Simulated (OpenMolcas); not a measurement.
# CH3B2F (SMILES FB1BC1) in OpenMolcas

Aim: the vertical excitations of CH3B2F.

The results are computed with OpenMolcas 26.06.

2 further runs of the same task are left out: 2 set aside as unsound or not needed.

## (1) The molecule

CH3B2F: 7 atoms, total charge 0, spin state singlet. SMILES: `FB1BC1`. The shape is that of a GFN2-xTB optimisation.

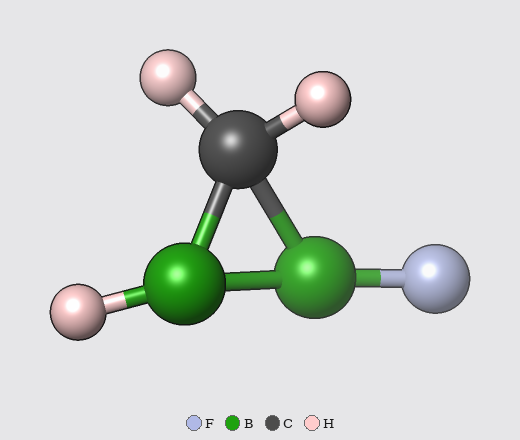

The structure, seen from a chosen angle (fluorine light blue, boron green, carbon dark grey, hydrogen pink).

## (2) The run

Contents of step12.input:

```
* CH3B2F CASPT2
>>> EXPORT MOLCAS_PRINT=2

&GATEWAY
  BasisSet
  F.ANO-XS-VDZP....
  F1 -1.236900 -1.655660 0.761200 angstrom
  End of Basis
  BasisSet
  B.ANO-XS-VDZP....
  B2 -0.812020 -0.654900 0.018090 angstrom
  B3 -0.490140 0.653430 -0.683980 angstrom
  End of Basis
  BasisSet
  C.ANO-XS-VDZP....
  C4 0.600510 0.127250 0.261980 angstrom
  End of Basis
  BasisSet
  H.ANO-XS-VDZP....
  H5 -0.330350 1.322860 -1.616630 angstrom
  H6 1.616030 0.321610 -0.061140 angstrom
  H7 0.652860 -0.114600 1.320490 angstrom
  End of Basis
  RICD

&SEWARD
  Relativistic = R02E00

&RASSCF
  FileOrb = $CurrDir/step2.RasOrb
  Spin = 1
  Nactel = 6 0 0
  Inactive = 11
  Ras2 = 77
  CIRoot = 4 4 1
  OrbListing = Nothing

&CASPT2
  Multistate = all
```

The run is started by

```console
$ export MOLCAS_MEM=1860
$ pymolcas step12.input > step12.log
```

Log:

```text
--- Start Module: gateway ---

                                              &GATEWAY

                       available to each process: 1.9 GB of memory, 1 thread

++    Symmetry information:
      ---------------------

                    Character Table for C1

                             E
                    a        1  x, y, xy, Rz, z, xz, Ry, yz, Rx, I
--

++    Basis set information:
      ----------------------

      Basis set label: F.ANO-XS...3S2P1D.

      Electronic valence basis set:
      ------------------
      Associated Effective Charge   9.000000 au
      Associated Actual Charge      9.000000 au
      Nuclear Model: Finite nucleus - Gaussian distribution
        Gaussian exponent, Xi/bohr**(-2):  5.35469E+08

      Shell  nPrim  nBasis  Cartesian Spherical Contaminant
         s       8       3        X
         p       4       2        X
         d       1       1                 X

      Basis set label: B.ANO-XS...3S2P1D.

      Electronic valence basis set:
      ------------------
      Associated Effective Charge   5.000000 au
      Associated Actual Charge      5.000000 au
      Nuclear Model: Finite nucleus - Gaussian distribution
        Gaussian exponent, Xi/bohr**(-2):  7.11787E+08

[... 134 lines left out ...]
                   Integrals are discarded if absolute value <: 1.00E-14
                   Integral cutoff threshold is set to       <: 1.00E-16

            Nuclear Potential Energy             86.39421310 au

      Basis set specifications :
      Symmetry species         a
      Basis functions           71

--- Stop Module: seward /rc=_RC_ALL_IS_WELL_ ---

--- Start Module: rasscf ---

                                              &RASSCF

                       available to each process: 1.9 GB of memory, 1 thread

 ****************** ERROR *******************
 ###############################################################################
 ###    ERROR: Erroneous nr of orbitals.                                     ###
 ###############################################################################
 Inappropriate nr of orbitals. One or more of
 these orbital counts is wrong or too large.
  Negative values.
    All orbitals:  71
          Frozen:   0
        Inactive:  11
          Active:  77
           RAS-1:   0
           RAS-2:  77
           RAS-3:   0
       Secondary: -17
         Deleted:   0
 Basis functions:  71
  Have you used a too small basis set?
 ********************************************
--- Stop Module: rasscf /rc=_RC_INPUT_ERROR_ ---

.####################.
.# User input error #.
.####################.

    Timing: Wall=1.03 User=0.85 System=0.15
```

Wall time 1.2 s (1 thread of Arm Neoverse V2, shared host); peak memory 0.086 GiB.

## (3) Reading the log

The job stopped with an error part of the way.

The telling line is `ERROR: Erroneous nr of orbitals.`. The fault: the active space holds more orbitals than the basis has.
